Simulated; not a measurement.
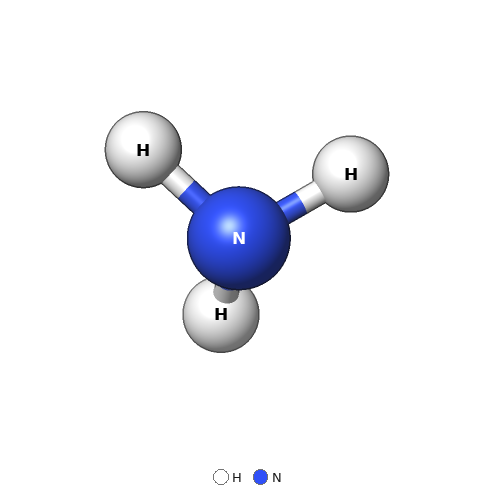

The computed structure is the end point of a PBE0-D4/def2-TZVP optimisation. Properties computed with RHF-CCSD(T), frozen core/def2-TZVPP.

Q: Estimate the T1 diagnostic.

A: 0.006.

The CCSD(T)/def2-TZVPP run behind this (4 atoms in its input) took 0.66 s of wall time on 4 threads of AMD EPYC 7R13. The host was shared with other jobs. The program was a development build.
